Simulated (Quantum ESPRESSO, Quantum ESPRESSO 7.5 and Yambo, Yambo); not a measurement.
# Quasiparticle gap of HfS2 (1T monolayer) in Yambo

Wanted: ground state, empty states, screening and self-energy for HfS2 (1T monolayer).

Main program and level: Quantum ESPRESSO 7.5 and Yambo 5.3.0; PBE and many-body steps on it, plane waves.

### Step 1. Starting point

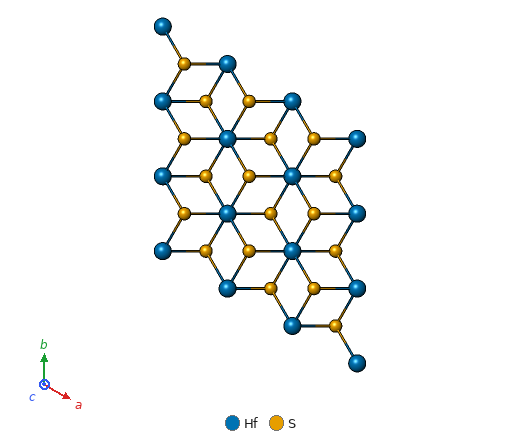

Start, viewed from above; hafnium blue, sulfur orange. 3×3×1 cells are drawn. Some periodic images of atoms are drawn too.

The cell holds 3 atoms: 1 Hf and 2 S. Cell: a = 3.654 Å, b = 3.654 Å, c = 16.000 Å, α = 90.0°, β = 90.0°, γ = 120.0°. Vacuum lies along c.

Coordinates:

```cif
data_structure
_symmetry_space_group_name_H-M 'P 1'
_symmetry_Int_Tables_number 1
_cell_length_a 3.6538
_cell_length_b 3.6538
_cell_length_c 16.0000
_cell_angle_alpha 90.000
_cell_angle_beta 90.000
_cell_angle_gamma 120.000
_cell_volume 184.99
loop_
_atom_site_label
_atom_site_type_symbol
_atom_site_fract_x
_atom_site_fract_y
_atom_site_fract_z
_atom_site_occupancy
Hf1 Hf 0.00000 0.00000 0.50000 1
S2 S 0.33333 0.66667 0.59018 1
S3 S 0.66667 0.33333 0.40982 1
```

The structure was relaxed with PBE. The runs that relaxed it are not among those shown. Spin-orbit coupling is left out unless a step names it.

### Step 2. Ground state

This step: Quantum ESPRESSO 7.5; DFT, PBE, plane waves, norm-conserving pseudopotentials.

The ground-state density comes first.

File pw.in:

```
&control
  calculation = 'scf'
  prefix = 'x'
  outdir = 'o'
  pseudo_dir = 'pseudo'
/
&system
  ibrav = 0
  nat = 3
  ntyp = 2
  ecutwfc = 50.0
  nbnd = 17
  force_symmorphic = .true.
/
&electrons
  conv_thr = 1e-10
  electron_maxstep = 80
  mixing_beta = 0.5
/
ATOMIC_SPECIES
  Hf 178.49 Hf.upf
  S 32.06 S.upf
CELL_PARAMETERS angstrom
  3.6538054901 -0.0000000000 0.0000000000
  -1.8269027450 3.1642883749 0.0000000000
  0.0000000000 0.0000000000 16.0000000000
ATOMIC_POSITIONS crystal
  Hf 0.0000000000 0.0000000000 0.5000000000
  S 0.3333333333 0.6666666667 0.5901837155
  S 0.6666666667 0.3333333333 0.4098162845
K_POINTS automatic
  9 9 1 0 0 0
```

The run is started by

```
> OMP_NUM_THREADS=1 mpirun -n 8 pw.x -nk 8 -in pw.in > pw.out
```

The log of the run:

```text
Program PWSCF v.7.5 starts

     This program is part of the open-source Quantum ESPRESSO suite
     for quantum simulation of materials; please cite
         "P. Giannozzi et al., J. Phys.:Condens. Matter 21 395502 (2009);
         "P. Giannozzi et al., J. Phys.:Condens. Matter 29 465901 (2017);
         "P. Giannozzi et al., J. Chem. Phys. 152 154105 (2020);
     in publications or presentations arising from this work. More details at
     Message from routine setup:
     using ibrav=0 with symmetry is DISCOURAGED, use correct ibrav instead

     G-vector sticks info

     bravais-lattice index     =            0
     lattice parameter (alat)  =       6.9047  a.u.
     unit-cell volume          =    1248.3549 (a.u.)^3
     number of atoms/cell      =            3
     number of atomic types    =            2
     number of electrons       =        24.00
     number of Kohn-Sham states=           17
     kinetic-energy cutoff     =      50.0000  Ry
     charge density cutoff     =     200.0000  Ry
     scf convergence threshold =      1.0E-10
     mixing beta               =       0.5000
     number of iterations used =            8  plain     mixing
     Exchange-correlation= PBE
                           (   1   4   3   4   0   0   0)

     celldm(1)=   6.904692  celldm(2)=   0.000000  celldm(3)=   0.000000
     celldm(4)=   0.000000  celldm(5)=   0.000000  celldm(6)=   0.000000

     crystal axes: (cart. coord. in units of alat)
               a(1) = (   1.000000  -0.000000   0.000000 )
               a(2) = (  -0.500000   0.866025   0.000000 )
               a(3) = (   0.000000   0.000000   4.378996 )

     reciprocal axes: (cart. coord. in units 2 pi/alat)
               b(1) = (  1.000000  0.577350 -0.000000 )
               b(2) = (  0.000000  1.154701 -0.000000 )
               b(3) = ( -0.000000 -0.000000  0.228363 )
     Pseudo is Norm-conserving + core correction, Zval = 12.0
     Generated using ONCVPSP code by D. R. Hamann
     Using radial grid of 1656 points,  8 beta functions with:
     Pseudo is Norm-conserving + core correction, Zval =  6.0
     Generated using ONCVPSP code by D. R. Hamann
     Using radial grid of 1146 points,  6 beta functions with:
     Hf               12.00   178.49000     Hf( 1.00)
     S                 6.00    32.06000     S ( 1.00)

     12 Sym. Ops., with inversion, found

   Cartesian axes

     site n.     atom                  positions (alat units)
         1        Hf     tau(   1) = (   0.0000000   0.0000000   2.1894981  )
         2        S      tau(   2) = (  -0.0000000   0.5773503   2.5844122  )
         3        S      tau(   3) = (   0.5000000   0.2886751   1.7945839  )

     number of k points=    12
                       cart. coord. in units 2pi/alat
        k(    1) = (   0.0000000   0.0000000   0.0000000), wk =   0.0246914
        k(    2) = (   0.0000000   0.1283001   0.0000000), wk =   0.1481481
        k(    3) = (   0.0000000   0.2566001   0.0000000), wk =   0.1481481
        k(    4) = (   0.0000000   0.3849002   0.0000000), wk =   0.1481481
        k(    5) = (   0.0000000   0.5132002   0.0000000), wk =   0.1481481
        k(    6) = (   0.1111111   0.1924501   0.0000000), wk =   0.1481481
        k(    7) = (   0.1111111   0.3207501   0.0000000), wk =   0.2962963
        k(    8) = (   0.1111111   0.4490502   0.0000000), wk =   0.2962963
        k(    9) = (   0.1111111   0.5773503   0.0000000), wk =   0.1481481
        k(   10) = (   0.2222222   0.3849002   0.0000000), wk =   0.1481481
        k(   11) = (   0.2222222   0.5132002   0.0000000), wk =   0.2962963
        k(   12) = (   0.3333333   0.5773503   0.0000000), wk =   0.0493827

     Dense  grid:    59669 G-vectors     FFT dimensions: (  32,  32, 144)

     Initial potential from superposition of free atoms

     starting charge      23.9981, renormalised to      24.0000
     Starting wfcs are   18 randomized atomic wfcs

     per-process dynamical memory:    46.3 Mb

     Self-consistent Calculation

     iteration #  1     ecut=    50.00 Ry     beta= 0.50

     Threshold (ethr) on eigenvalues was too large:
     Diagonalizing with lowered threshold

     total energy              =    -157.25732173 Ry
     estimated scf accuracy    <       0.22941860 Ry

     iteration #  2     ecut=    50.00 Ry     beta= 0.50

     total energy              =    -157.29607545 Ry
     estimated scf accuracy    <       0.09989221 Ry

     iteration #  3     ecut=    50.00 Ry     beta= 0.50

     total energy              =    -157.32027140 Ry
     estimated scf accuracy    <       0.01071945 Ry

     iteration #  4     ecut=    50.00 Ry     beta= 0.50

     total energy              =    -157.32143542 Ry
     estimated scf accuracy    <       0.00099606 Ry

     iteration #  5     ecut=    50.00 Ry     beta= 0.50

     total energy              =    -157.32156635 Ry
     estimated scf accuracy    <       0.00019409 Ry

     iteration #  6     ecut=    50.00 Ry     beta= 0.50

     total energy              =    -157.32161889 Ry
     estimated scf accuracy    <       0.00001429 Ry

     iteration #  7     ecut=    50.00 Ry     beta= 0.50

     total energy              =    -157.32162011 Ry
     estimated scf accuracy    <       0.00000156 Ry

     iteration #  8     ecut=    50.00 Ry     beta= 0.50

     total energy              =    -157.32162077 Ry
     estimated scf accuracy    <       0.00000040 Ry

     iteration #  9     ecut=    50.00 Ry     beta= 0.50

     total energy              =    -157.32162082 Ry
     estimated scf accuracy    <       0.00000002 Ry

     iteration # 10     ecut=    50.00 Ry     beta= 0.50

     total energy              =    -157.32162083 Ry
     estimated scf accuracy    <          1.6E-10 Ry

     iteration # 11     ecut=    50.00 Ry     beta= 0.50

     End of self-consistent calculation

          k = 0.0000 0.0000 0.0000 (  7467 PWs)   bands (ev):

   -63.5103 -32.1374 -32.0342 -32.0342 -14.2600 -12.8743  -5.4754  -4.0997
    -4.0997  -2.3280  -1.5118  -1.5118   0.5912   0.5912   1.3455   3.8131
     4.2238

          k = 0.0000 0.1283 0.0000 (  7463 PWs)   bands (ev):

   -63.5096 -32.1334 -32.0554 -32.0390 -14.1228 -12.8855  -5.3257  -4.3641
    -4.0283  -2.3163  -2.0739  -1.8235   0.5925   0.9924   1.6125   3.5995
     4.1536

          k = 0.0000 0.2566 0.0000 (  7445 PWs)   bands (ev):

   -63.5079 -32.1235 -32.1082 -32.0510 -13.7588 -12.9094  -5.0237  -4.6862
    -3.8821  -3.5951  -2.2979  -1.9364   0.3066   1.6863   2.0972   3.4276
     4.1624

          k = 0.0000 0.3849 0.0000 (  7434 PWs)   bands (ev):

     [... further k-points ...]

     highest occupied, lowest unoccupied level (ev):    -1.5118   -0.1464

!    total energy              =    -157.32162083 Ry
     estimated scf accuracy    <          3.6E-11 Ry

     The total energy is the sum of the following terms:
     one-electron contribution =    -523.40074776 Ry
     hartree contribution      =     261.53812010 Ry
     xc contribution           =     -41.21265863 Ry
     ewald contribution        =     145.75366546 Ry

     convergence has been achieved in  11 iterations

     XML data file, charge density, pseudopotentials, collected wavefunctions

=------------------------------------------------------------------------------=
   JOB DONE.
=------------------------------------------------------------------------------=
```

Elapsed: 7.8 s, on 8 MPI ranks of Arm Neoverse V1, shared host; peak memory 0.66 GiB.

This step gave:

```yaml
total_energy: -2140.4697 eV
gap: 1.365 eV
k_of_the_valence_top: 0, 0, 0
k_of_the_conduction_bottom: 0, 0.4444, 0
least_direct_gap: 2.103 eV
```

The gap is indirect, with the least direct gap 0.74 eV higher.

### Step 3. Bands along the symmetry lines

The cheap functional maps the bands first; the places of the edges decide which points the dearer methods must see.

File pw.in:

```
&control
  calculation = 'bands'
  prefix = 'x'
  outdir = 'o'
  pseudo_dir = 'pseudo'
/
&system
  ibrav = 0
  nat = 3
  ntyp = 2
  ecutwfc = 50.0
  nbnd = 18
  force_symmorphic = .true.
/
&electrons
  conv_thr = 1e-9
  electron_maxstep = 80
  diago_full_acc = .true.
  diago_thr_init = 5e-6
/
ATOMIC_SPECIES
  Hf 178.49 Hf.upf
  S 32.06 S.upf
CELL_PARAMETERS angstrom
  3.6538054901 -0.0000000000 0.0000000000
  -1.8269027450 3.1642883749 0.0000000000
  0.0000000000 0.0000000000 16.0000000000
ATOMIC_POSITIONS crystal
  Hf 0.0000000000 0.0000000000 0.5000000000
  S 0.3333333333 0.6666666667 0.5901837155
  S 0.6666666667 0.3333333333 0.4098162845
K_POINTS crystal
  25
  0.00000000 0.00000000 0.00000000 1
  0.06250000 0.00000000 0.00000000 1
  0.12500000 0.00000000 0.00000000 1
  0.18750000 0.00000000 0.00000000 1
  0.25000000 0.00000000 0.00000000 1
  0.31250000 0.00000000 0.00000000 1
  0.37500000 0.00000000 0.00000000 1
  0.43750000 0.00000000 0.00000000 1
  0.50000000 0.00000000 0.00000000 1
  0.47916667 0.04166667 0.00000000 1
  0.45833333 0.08333333 0.00000000 1
  0.43750000 0.12500000 0.00000000 1
  0.41666666 0.16666666 0.00000000 1
  0.39583333 0.20833333 0.00000000 1
  0.37500000 0.25000000 0.00000000 1
  0.35416666 0.29166666 0.00000000 1
  0.33333333 0.33333333 0.00000000 1
  0.29166666 0.29166666 0.00000000 1
  0.25000000 0.25000000 0.00000000 1
  0.20833333 0.20833333 0.00000000 1
  0.16666666 0.16666666 0.00000000 1
  0.12500000 0.12500000 0.00000000 1
  0.08333333 0.08333333 0.00000000 1
  0.04166667 0.04166667 0.00000000 1
  0.00000000 0.00000000 0.00000000 1
```

The log of the run:

```text
[banner, memory and clock lines left out]
Program PWSCF v.7.5 starts

     Atomic positions and unit cell read from directory:
     o/x.save/

     Message from routine setup:
     using ibrav=0 with symmetry is DISCOURAGED, use correct ibrav instead

     G-vector sticks info

     bravais-lattice index     =            0
     lattice parameter (alat)  =       6.9047  a.u.
     unit-cell volume          =    1248.3549 (a.u.)^3
     number of atoms/cell      =            3
     number of atomic types    =            2
     number of electrons       =        24.00
     number of Kohn-Sham states=           18
     kinetic-energy cutoff     =      50.0000  Ry
     charge density cutoff     =     200.0000  Ry
     Exchange-correlation= PBE
                           (   1   4   3   4   0   0   0)

     celldm(1)=   6.904692  celldm(2)=   0.000000  celldm(3)=   0.000000
     celldm(4)=   0.000000  celldm(5)=   0.000000  celldm(6)=   0.000000

     crystal axes: (cart. coord. in units of alat)
               a(1) = (   1.000000  -0.000000   0.000000 )
               a(2) = (  -0.500000   0.866025   0.000000 )
               a(3) = (   0.000000   0.000000   4.378996 )

     reciprocal axes: (cart. coord. in units 2 pi/alat)
               b(1) = (  1.000000  0.577350 -0.000000 )
               b(2) = (  0.000000  1.154701 -0.000000 )
               b(3) = ( -0.000000 -0.000000  0.228363 )
     Pseudo is Norm-conserving + core correction, Zval = 12.0
     Generated using ONCVPSP code by D. R. Hamann
     Using radial grid of 1656 points,  8 beta functions with:
     Pseudo is Norm-conserving + core correction, Zval =  6.0
     Generated using ONCVPSP code by D. R. Hamann
     Using radial grid of 1146 points,  6 beta functions with:
     Hf               12.00   178.49000     Hf( 1.00)
     S                 6.00    32.06000     S ( 1.00)

     12 Sym. Ops., with inversion, found

   Cartesian axes

     site n.     atom                  positions (alat units)
         1        Hf     tau(   1) = (   0.0000000   0.0000000   2.1894981  )
         2        S      tau(   2) = (  -0.0000000   0.5773503   2.5844122  )
         3        S      tau(   3) = (   0.5000000   0.2886751   1.7945839  )

     number of k points=    25
                       cart. coord. in units 2pi/alat
        k(    1) = (   0.0000000   0.0000000   0.0000000), wk =   0.0800000
        k(    2) = (   0.0625000   0.0360844   0.0000000), wk =   0.0800000
        k(    3) = (   0.1250000   0.0721688   0.0000000), wk =   0.0800000
[...]
[... 13 further rows ...]
        k(   24) = (   0.0416667   0.0721688   0.0000000), wk =   0.0800000
        k(   25) = (   0.0000000   0.0000000   0.0000000), wk =   0.0800000

     Dense  grid:    59669 G-vectors     FFT dimensions: (  32,  32, 144)

     The potential is recalculated from file :
     o/x.save/charge-density

     Starting wfcs are   18 randomized atomic wfcs

     Band Structure Calculation

     End of band structure calculation

          k = 0.0000 0.0000 0.0000 (  7467 PWs)   bands (ev):

   -63.5103 -32.1374 -32.0342 -32.0342 -14.2600 -12.8742  -5.4754  -4.0997
    -4.0997  -2.3279  -1.5117  -1.5117   0.5913   0.5913   1.3455   3.8129
     4.2238   4.2238

          k = 0.0625 0.0361 0.0000 (  7473 PWs)   bands (ev):

   -63.5101 -32.1361 -32.0411 -32.0357 -14.2157 -12.8779  -5.4267  -4.1993
[...]
3.9664   4.1956

          k = 0.1250 0.0722 0.0000 (  7483 PWs)   bands (ev):

[...]
4.1432   4.3065

[...]
k = 0.0417 0.0722 0.0000 (  7471 PWs)   bands (ev):

[...]
3.9695   4.1952

          k = 0.0000 0.0000 0.0000 (  7467 PWs)   bands (ev):

   -63.5103 -32.1374 -32.0342 -32.0342 -14.2600 -12.8742  -5.4754  -4.0997
    -4.0997  -2.3279  -1.5117  -1.5117   0.5913   0.5913   1.3455   3.8129
     4.2238   4.2239

     XML data file, pseudopotentials, collected wavefunctions
```

The job ended after 4.9 s (8 MPI ranks; peak memory 0.54 GiB).

Numbers from this step:

```yaml
gap: 1.346 eV
k_of_the_valence_top: 0, 0, 0
k_of_the_conduction_bottom: 0.5, 0, 0
least_direct_gap: 2.103 eV
```

The gap is 1.346 eV, −0.019 eV from the run before at this level.

The electronic bands at the labelled points (eV, zero at the top of the highest filled band):

| point | band 9 | band 10 | band 11 | band 12 | band 13 | band 14 | band 15 | band 16 |
| --- | --- | --- | --- | --- | --- | --- | --- | --- |
| Γ | -2.59 | -0.82 | 0.00 | 0.00 | 2.10 | 2.10 | 2.86 | 5.32 |
| M | -2.36 | -2.20 | -1.23 | -1.05 | 1.35 | 4.11 | 4.15 | 6.25 |
| K | -3.35 | -1.79 | -1.79 | -1.72 | 2.81 | 3.66 | 3.66 | 5.93 |
| Γ | -2.59 | -0.82 | 0.00 | 0.00 | 2.10 | 2.10 | 2.86 | 5.32 |

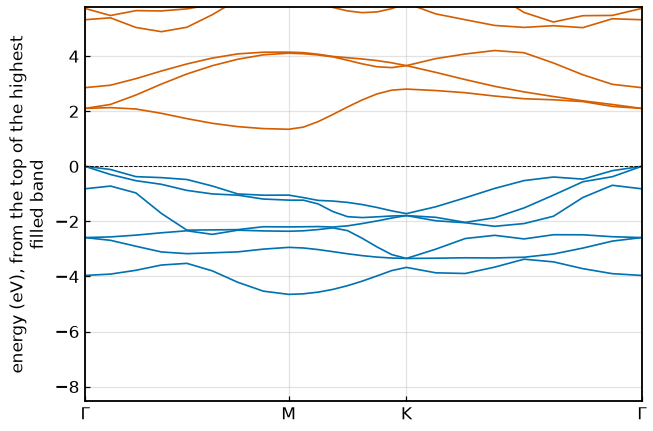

Electronic bands along the path; lines of filled and empty bands in two colours.

### Step 4. Empty states on the mesh, 6×6×1 mesh, 98 bands

The sums over transitions need many empty states on a uniform mesh; this step solves for them.

File pw.in:

```
&control
  calculation = 'nscf'
  prefix = 'x'
  outdir = 'o'
  pseudo_dir = 'pseudo'
/
&system
  ibrav = 0
  nat = 3
  ntyp = 2
  ecutwfc = 50.0
  nbnd = 98
  force_symmorphic = .true.
/
&electrons
  conv_thr = 1e-9
  electron_maxstep = 80
  diago_full_acc = .true.
  diago_thr_init = 5e-6
/
ATOMIC_SPECIES
  Hf 178.49 Hf.upf
  S 32.06 S.upf
CELL_PARAMETERS angstrom
  3.6538054901 -0.0000000000 0.0000000000
  -1.8269027450 3.1642883749 0.0000000000
  0.0000000000 0.0000000000 16.0000000000
ATOMIC_POSITIONS crystal
  Hf 0.0000000000 0.0000000000 0.5000000000
  S 0.3333333333 0.6666666667 0.5901837155
  S 0.6666666667 0.3333333333 0.4098162845
K_POINTS automatic
  6 6 1 0 0 0
```

The run is started by

```
> OMP_NUM_THREADS=1 mpirun -n 8 pw.x -nk 4 -in pw.in > pw.out
```

The log of the run:

```text
[banner, memory and clock lines left out]
Program PWSCF v.7.5 starts

     Atomic positions and unit cell read from directory:
     o/x.save/

     Message from routine setup:
     using ibrav=0 with symmetry is DISCOURAGED, use correct ibrav instead

     bravais-lattice index     =            0
     lattice parameter (alat)  =       6.9047  a.u.
     unit-cell volume          =    1248.3549 (a.u.)^3
     number of atoms/cell      =            3
     number of atomic types    =            2
     number of electrons       =        24.00
     number of Kohn-Sham states=           98
     kinetic-energy cutoff     =      50.0000  Ry
     charge density cutoff     =     200.0000  Ry
     Exchange-correlation= PBE
                           (   1   4   3   4   0   0   0)

     celldm(1)=   6.904692  celldm(2)=   0.000000  celldm(3)=   0.000000
     celldm(4)=   0.000000  celldm(5)=   0.000000  celldm(6)=   0.000000

     crystal axes: (cart. coord. in units of alat)
               a(1) = (   1.000000  -0.000000   0.000000 )
               a(2) = (  -0.500000   0.866025   0.000000 )
               a(3) = (   0.000000   0.000000   4.378996 )

     reciprocal axes: (cart. coord. in units 2 pi/alat)
               b(1) = (  1.000000  0.577350 -0.000000 )
               b(2) = (  0.000000  1.154701 -0.000000 )
               b(3) = ( -0.000000 -0.000000  0.228363 )
     Pseudo is Norm-conserving + core correction, Zval = 12.0
     Generated using ONCVPSP code by D. R. Hamann
     Using radial grid of 1656 points,  8 beta functions with:
     Pseudo is Norm-conserving + core correction, Zval =  6.0
     Generated using ONCVPSP code by D. R. Hamann
     Using radial grid of 1146 points,  6 beta functions with:
     Hf               12.00   178.49000     Hf( 1.00)
     S                 6.00    32.06000     S ( 1.00)

     12 Sym. Ops., with inversion, found

   Cartesian axes

     site n.     atom                  positions (alat units)
         1        Hf     tau(   1) = (   0.0000000   0.0000000   2.1894981  )
         2        S      tau(   2) = (  -0.0000000   0.5773503   2.5844122  )
         3        S      tau(   3) = (   0.5000000   0.2886751   1.7945839  )

     number of k points=     7
                       cart. coord. in units 2pi/alat
        k(    1) = (   0.0000000   0.0000000   0.0000000), wk =   0.0555556
        k(    2) = (   0.0000000   0.1924501   0.0000000), wk =   0.3333333
        k(    3) = (   0.0000000   0.3849002   0.0000000), wk =   0.3333333
        k(    4) = (   0.0000000  -0.5773503   0.0000000), wk =   0.1666667
        k(    5) = (   0.1666667   0.2886751   0.0000000), wk =   0.3333333
        k(    6) = (   0.1666667   0.4811252   0.0000000), wk =   0.6666667
        k(    7) = (   0.3333333   0.5773503   0.0000000), wk =   0.1111111

     Dense  grid:    59669 G-vectors     FFT dimensions: (  32,  32, 144)

     The potential is recalculated from file :
     o/x.save/charge-density

     Starting wfcs are   18 randomized atomic wfcs +   80 random wfcs

     Band Structure Calculation

     End of band structure calculation

          k = 0.0000 0.0000 0.0000 (  7467 PWs)   bands (ev):

   -63.5103 -32.1374 -32.0342 -32.0342 -14.2600 -12.8742  -5.4754  -4.0997
    -4.0997  -2.3279  -1.5117  -1.5117   0.5913   0.5913   1.3455   3.8129
     4.2238   4.2238   4.5512   4.7977   5.1603   6.8160   7.5685   8.2182
[...]
31.9109  32.0218

          k = 0.0000 0.1925 0.0000 (  7451 PWs)   bands (ev):

[...]
32.4577  33.3245

          k = 0.0000 0.3849 0.0000 (  7434 PWs)   bands (ev):

[...]
29.1868  29.5625  30.1090  30.4147  30.4552  30.5482  30.9161  31.1458
    31.5246  31.7822  31.8222  31.9076  32.3907  32.5409  32.8383  33.1236
    33.3602  33.5171

          k = 0.0000-0.5774 0.0000 (  7462 PWs)   bands (ev):

     [... further k-points ...]

     highest occupied, lowest unoccupied level (ev):    -1.5117   -0.1655

     XML data file, pseudopotentials, collected wavefunctions
```

The job ended after 9.5 s (8 MPI ranks; peak memory 0.64 GiB; 68 s of CPU time).

This step gave:

| Quantity | Value |
| --- | --- |
| gap | 1.346 eV |
| k of the valence top | 0, 0, 0 |
| k of the conduction bottom | 0, -0.5, 0 |
| least direct gap | 2.103 eV |
| k points computed | 7 |
| lowest point of the top converged band, above the valence top | 33.53 eV |

On this mesh the gap is 1.346 eV.

[end of part 1 of 2]

[Paths, hosts, dates, memory and timing lines, banners, echoed tables and standing remarks are left out of the program output.]

[Logs are printed without paths, hosts, clocks, repeated set-up lines and the standing remarks that a program may print on its own settings, such as how far it seeks lower states.]

[Runs of the session that timed out or met a known fault of the program may be left out.]

[Hosts, paths, dates, database ids (printed as entryN), source tags and the programs' standing remarks are cut or masked in the printed files.]
